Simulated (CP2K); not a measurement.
# C4H7As (SMILES C#CC(C)[AsH2]): GFN2-xTB

What is the vertical electron affinity of C4H7As at GFN2-xTB? 

The calculation is run with CP2K 2026.2.

2 further runs of the same task are left out: 1 that didn't finish, 1 set aside as unsound or not needed.

**1. The molecule**

C4H7As: 12 atoms, total charge 0, spin state singlet. As SMILES, `C#CC(C)[AsH2]`. Geometry: a GFN2-xTB relaxation, a rough one for these elements and not checked as a minimum. This is one conformer, not always the lowest.

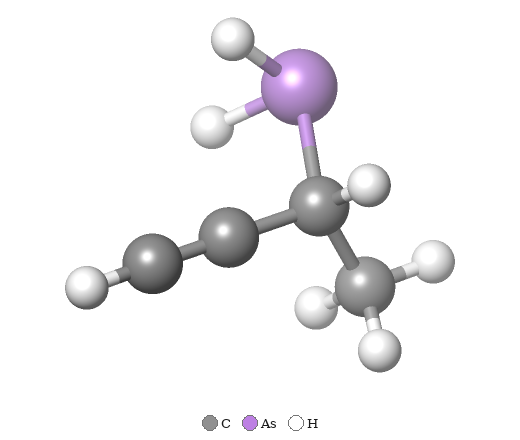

The structure, seen from a chosen angle (carbon grey, arsenic purple, hydrogen white).

**2. The energy at GFN2-xTB**

File qs.inp:

```
&GLOBAL
   PROJECT qs
   RUN_TYPE ENERGY
   PRINT_LEVEL MEDIUM
&END

&FORCE_EVAL
   METHOD QUICKSTEP
   &DFT
      &QS
         METHOD XTB
         EPS_DEFAULT 1.0E-10
         &XTB
            GFN_TYPE TBLITE
            &TBLITE
               METHOD GFN2
            &END
            CHECK_ATOMIC_CHARGES F
         &END
      &END
      &POISSON
         PERIODIC NONE
         POISSON_SOLVER ANALYTIC
      &END
      &SCF
         SCF_GUESS ATOMIC
         EPS_SCF 1.0E-06
         MAX_SCF 150
         ADDED_MOS 2
         &DIAGONALIZATION
            ALGORITHM STANDARD
         &END
         &MIXING
            METHOD DIRECT_P_MIXING
            ALPHA 0.4
         &END
      &END
      # extra output
      &PRINT
         &MOMENTS
            PERIODIC F
            REFERENCE COM
            MAX_MOMENT 1
         &END
         &MO ON
            ENERGIES T
            OCCUPATION_NUMBERS T
            NDIGITS 6
            &EACH
               QS_SCF 0
            &END
            ADD_LAST NUMERIC
         &END
         &HIRSHFELD OFF
         &END
      &END
   &END
   &SUBSYS
      &CELL
         ABC 13.8 14.2 14.3
         PERIODIC NONE
      &END
      &COORD
         SCALED T
         C    0.41913587   0.59790423   0.50317448
         C    0.48399167   0.54178592   0.50465629
         C    0.55988877   0.47213028   0.50755070
         C    0.57914312   0.43942746   0.60775210
         As   0.52598949   0.36047676   0.42676678
         H    0.36350543   0.64825634   0.50238147
         H    0.62633514   0.50301479   0.47830594
         H    0.60111486   0.49831408   0.65177587
         H    0.63649457   0.38648803   0.60866888
         H    0.51376703   0.40842394   0.63756469
         H    0.48792283   0.42007606   0.34822413
         H    0.42472428   0.35174366   0.46423112
      &END
   &END
&END
```

Launch:

```sh
$ OMP_NUM_THREADS=1 cp2k.psmp qs.inp > qs.out
```

The log of the run:

```text
CP2K| version string:                                       CP2K version 2026.2
[...]
 GLOBAL| Method name                                                        CP2K
[...]
 GLOBAL| Run type                                                         ENERGY
[...]
                             - Atoms:                                         12
[...]
                             - Spherical basis functions:                     32
[...]
 Number of electrons:                                                         28
[...]
  *** SCF run converged in    13 steps ***
[...]
  Fermi energy:                                                -0.21333271460380
[...]
 TB_DIPOLE| Moment [Debye]          0.77564565      -0.74527899       0.18283484
 TB_DIPOLE| Derivative [a.u.]       0.00000000       0.00000000       0.00000000
[...]
 ENERGY| Total FORCE_EVAL ( QS ) energy [hartree]            -14.411922223843138
[...]
```

Run time: 0.44 s. Hardware: 1 thread of Arm Neoverse N1, shared host; peak memory 0.14 GiB.

**3. The doublet anion, same level**

File calc.inp:

```
&GLOBAL
 PROJECT calc
 RUN_TYPE ENERGY
 PRINT_LEVEL MEDIUM
&END

&FORCE_EVAL
 METHOD QUICKSTEP
 &DFT
  CHARGE -1
  MULTIPLICITY 2
  UNRESTRICTED_KOHN_SHAM T
  # Quickstep
  &QS
   METHOD XTB
   EPS_DEFAULT 1.0E-10
   &XTB
    GFN_TYPE TBLITE
    &TBLITE
     METHOD GFN2
    &END
    CHECK_ATOMIC_CHARGES F
   &END
  &END
  &POISSON
   PERIODIC NONE
   POISSON_SOLVER ANALYTIC
  &END
  &SCF
   SCF_GUESS ATOMIC
   EPS_SCF 1.0E-06
   MAX_SCF 150
   ADDED_MOS 2
   &DIAGONALIZATION
    ALGORITHM STANDARD
   &END
   &MIXING
    METHOD DIRECT_P_MIXING
    ALPHA 0.4
   &END
  &END
  # extra output
  &PRINT
   &MOMENTS
    PERIODIC F
    REFERENCE COM
    MAX_MOMENT 1
   &END
   &MO ON
    ENERGIES T
    OCCUPATION_NUMBERS T
    NDIGITS 6
    &EACH
     QS_SCF 0
    &END
    ADD_LAST NUMERIC
   &END
   &HIRSHFELD OFF
   &END
  &END
 &END
 # atoms, cell and kinds
 &SUBSYS
  # vacuum box
  &CELL
   ABC 13.8 14.2 14.3
   PERIODIC NONE
  &END
  &COORD
   SCALED T
   C    0.41913587   0.59790423   0.50317448
   C    0.48399167   0.54178592   0.50465629
   C    0.55988877   0.47213028   0.50755070
   C    0.57914312   0.43942746   0.60775210
   As   0.52598949   0.36047676   0.42676678
   H    0.36350543   0.64825634   0.50238147
   H    0.62633514   0.50301479   0.47830594
   H    0.60111486   0.49831408   0.65177587
   H    0.63649457   0.38648803   0.60866888
   H    0.51376703   0.40842394   0.63756469
   H    0.48792283   0.42007606   0.34822413
   H    0.42472428   0.35174366   0.46423112
  &END
 &END
&END
```

Launch:

```sh
$ OMP_NUM_THREADS=1 cp2k.psmp -i calc.inp -o calc.out
```

The log of the run:

```text
CP2K| version string:                                       CP2K version 2026.2
[...]
 GLOBAL| Method name                                                        CP2K
[...]
 GLOBAL| Run type                                                         ENERGY
[...]
                             - Atoms:                                         12
[...]
                             - Spherical basis functions:                     32
[...]
 Number of electrons:                                                         15
[...]
  *** SCF run converged in    17 steps ***
[...]
  Fermi energy:                                                 0.02486505662255
[...]
 TB_DIPOLE| Moment [Debye]          2.13967943      -2.91788283      -0.19835121
 TB_DIPOLE| Derivative [a.u.]       0.00000000       0.00000000       0.00000000
[...]
 ENERGY| Total FORCE_EVAL ( QS ) energy [hartree]            -14.491200664606822
[...]
```

Wall time 0.5 s (1 thread of Arm Neoverse N1, shared host); peak memory 0.14 GiB.

**4. What came out**

Level: GFN2-xTB.

```
                                                 quantity         value
                             singlet C4H7As: total energy  -14.41192 Eh
singlet C4H7As: dipole moment (from atomic charges alone)        1.09 D
                              singlet C4H7As: HOMO energy     -10.31 eV
                              singlet C4H7As: LUMO energy      -4.91 eV
                            singlet C4H7As: HOMO–LUMO gap       5.40 eV
                              doublet anion: total energy  -14.49120 Eh
        doublet anion: HOMO energy (highest over α and β)       0.56 eV
         doublet anion: LUMO energy (lowest over α and β)       0.79 eV
        vertical electron affinity (to the doublet anion)      2.157 eV
```

In words: At fixed nuclei the extra electron is bound by 2.16 eV (50 kcal/mol). A minimal valence basis can't be trusted even for the sign of an electron affinity. No empirical shift is applied, and without it xTB methods put this difference several eV too high. The dipole (singlet C4H7As) comes from point charges on the atoms alone, without atomic dipoles, so it is partial. The HOMO (doublet anion) lies at positive energy, 0.56 eV: the electron is unbound at this level or held by a compact basis; values depend on the basis.
